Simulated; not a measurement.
C₃H₅N: several calculations on one system

## 1. Relaxation

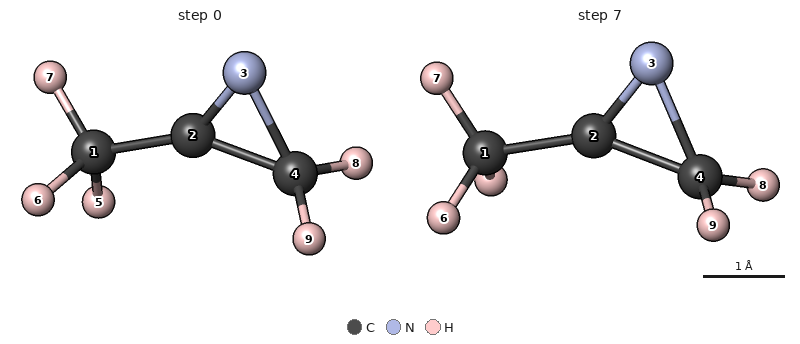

The structure of C3H5N before (left) and after (right) a relaxation, at one scale.

The picture is a ball-and-stick view, seen at a tilt.

The run was meant to prepare an end point of a later path (hydrogen shift) calculation, from a guessed geometry; whether the relaxed structure still is that end point isn't judged here.

Computed with an electronic-structure code, RKS PBE-D4/def2-SVP.

Input file:
```yaml
crystal:
  periodic: [false, false, false]
  atoms:
    - { symbol: C, position_ang: [-0.2898, 0.9028, -0.778] }
    - { symbol: C, position_ang: [0.3278, -0.0246, 0.0322] }
    - { symbol: "N", position_ang: [1.42, -0.3562, 0.4952] }
    - { symbol: C, position_ang: [0.1938, -1.1131, 0.863] }
    - { symbol: H, position_ang: [-1.224, 0.4937, -1.2609] }
    - { symbol: H, position_ang: [-0.6434, 1.8147, -0.1772] }
    - { symbol: H, position_ang: [0.3622, 1.3014, -1.5709] }
    - { symbol: H, position_ang: [0.1227, -2.1023, 0.4457] }
    - { symbol: H, position_ang: [-0.1808, -0.9627, 1.9337] }
basis:
  gaussian: { orbitals: def2-SVP }
hamiltonian:
  xc: pbe
  dispersion: d4
relax:
  f_tol: 0.02
  max_steps: 50
output:
  orbitals: {}
```

Launched with:
```bash
dft run input.yaml --threads 1 --pin off --max-ram 2048MiB --backend cpu --events-out ev --progress --plain --runs-dir out
```

### Describe what moved and what it gained.

The atom that moves furthest after the best rigid fit is H5 (0.32 Å). By element the largest moves are H 0.32 Å, N 0.26 Å, C 0.11 Å. Some distances before and after: C1–C2 1.378 → 1.476 Å, C2–C4 1.376 → 1.457 Å, N3–C4 1.487 → 1.546 Å, C1–H6 1.148 → 1.110 Å. Bond angles that change, for instance: H6–C1–H7 105.8° → 109.4°, C2–C1–H7 113.7° → 111.0°, C1–C2–C4 147.6° → 150.1°. Among other motions, torsion angles change about C1–C2 by about 30°. Over 7 geometry steps the energy falls by 49.6 kJ/mol. The largest force component goes from 3.6 to 0.016 eV/Å.

## 2. Relaxation

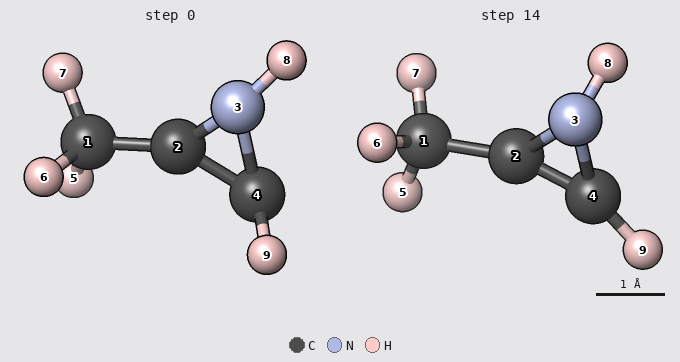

The structure of C3H5N before (left) and after (right) a relaxation, at one scale.

The picture is a ball-and-stick view, seen at a tilt.

The run was meant to prepare an end point of a later path (hydrogen shift) calculation, from a guessed geometry; whether the relaxed structure still is that end point isn't judged here.

Level of theory: RKS PBE-D4/def2-SVP.

Input
```yaml
crystal:
  periodic: [false, false, false]
  atoms:
    - { symbol: C, position_ang: [-0.2898, 0.9028, -0.778] }
    - { symbol: C, position_ang: [0.3278, -0.0246, 0.0322] }
    - { symbol: "N", position_ang: [1.42, -0.3562, 0.4952] }
    - { symbol: C, position_ang: [0.1938, -1.1131, 0.863] }
    - { symbol: H, position_ang: [-1.224, 0.4937, -1.2609] }
    - { symbol: H, position_ang: [-0.6434, 1.8147, -0.1772] }
    - { symbol: H, position_ang: [0.3622, 1.3014, -1.5709] }
    - { symbol: H, position_ang: [2.38826, -0.72538, 0.58343] }
    - { symbol: H, position_ang: [-0.1808, -0.9627, 1.9337] }
basis:
  gaussian: { orbitals: def2-SVP }
hamiltonian:
  xc: pbe
  dispersion: d4
relax:
  f_tol: 0.02
  max_steps: 50
```

Command:
```bash
dft run input.yaml --threads 1 --pin off --max-ram 2048MiB --backend cpu --events-out ev --progress --plain --runs-dir out
```

Q: Summarise the run.

A: Over 13 accepted moves (14 points after the start) the energy falls by 45.4 kcal/mol. Largest force component: 8.8 eV/Å at the start, 0.016 eV/Å at the end. The line search rejected the trial step at point 11 of the run, counted from 0. The largest move after the best rigid fit is that of H9, 0.80 Å. Largest moves by element: H 0.80 Å, N 0.59 Å, C 0.26 Å. Near-neighbour distances that change, for instance: C2–N3 1.232 → 1.516 Å, C1–C2 1.378 → 1.466 Å, C2–C4 1.376 → 1.294 Å, C4–H9 1.144 → 1.092 Å. Among the angles between lasting bonds that change: C2–N3–H8 162.4° → 106.5°, C2–C4–H9 119.5° → 156.5°, N3–C4–H9 115.7° → 137.9°. Among other motions, torsion angles change about C1–C2 by about 35°. Cost: 33 s on 1 thread of Intel(R) Xeon(R) Processor @ 2.70GHz, on a shared host, peak memory 0.15 GiB.

## 3. Path

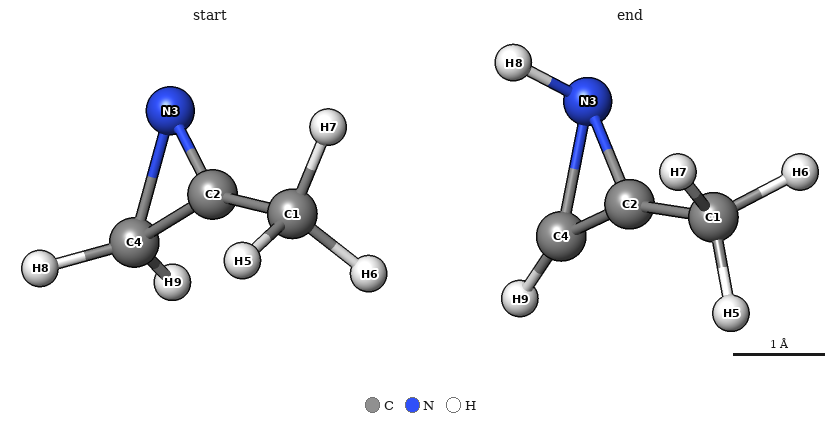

The two relaxed end points of a path for C3H5N. The picture is a ball-and-stick view, seen from a free direction.

Computed with an electronic-structure code, RKS PBE-D4/def2-SVP.

Run with 7 movable images; climbing image; force threshold 0.05 eV/Å; iteration limit 60.

Start:
```xyz
9

C    -0.3272    0.9888   -0.8308
C     0.3093   -0.0489    0.0039
N     1.4500   -0.5211    0.2938
C     0.2016   -1.1396    0.9644
H    -1.0510    0.5245   -1.5320
H    -0.9066    1.6887   -0.1937
H     0.4305    1.5560   -1.4060
H    -0.0837   -2.1583    0.6395
H     0.0656   -0.9364    2.0437
```

End:
```xyz
9

C    -0.3830    0.9306   -0.8192
C    -0.0328   -0.1034    0.1586
N     1.2528   -0.6550    0.7430
C    -0.1958   -0.9514    1.1226
H    -1.4681    1.1505   -0.8113
H     0.1810    1.8613   -0.5914
H    -0.0884    0.6264   -1.8469
H     1.5572   -1.4300    0.1118
H    -0.7344   -1.4753    1.9155
```

What barrier does the band find between them, and by what path?

Answer. The energy climbs by 59.8 kcal/mol to image 5 and then falls by 24.1 kcal/mol, so the end point sits at +35.7 kcal/mol. A hydrogen atom shifts from one atom to another. Breaking: C4–H8 (1.11 → 1.42 at the top → 2.08 Å). Forming: N3–H8 (2.27 → 1.21 at the top → 1.04 Å). The band converged in 30 iterations. The largest component of the band force went from 8.5 to 0.032 eV/Å. The climbing image converged on the top of the path. Its vibrational analysis gives one imaginary mode (1102i cm⁻¹), as a transition state must have.

Energies of the converged images:

| image | path (Å) | E (kcal/mol) |
| --- | --- | --- |
| 0 | 0.00 | 0.0 |
| 1 | 0.38 | 0.6 |
| 2 | 0.76 | 5.9 |
| 3 | 1.14 | 24.0 |
| 4 | 1.53 | 45.3 |
| 5 | 1.91 | 59.8 |
| 6 | 2.88 | 41.9 |
| 7 | 3.84 | 37.0 |
| 8 | 4.81 | 35.7 |

The geometry at the top of the path:

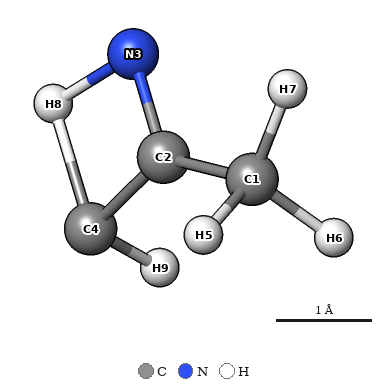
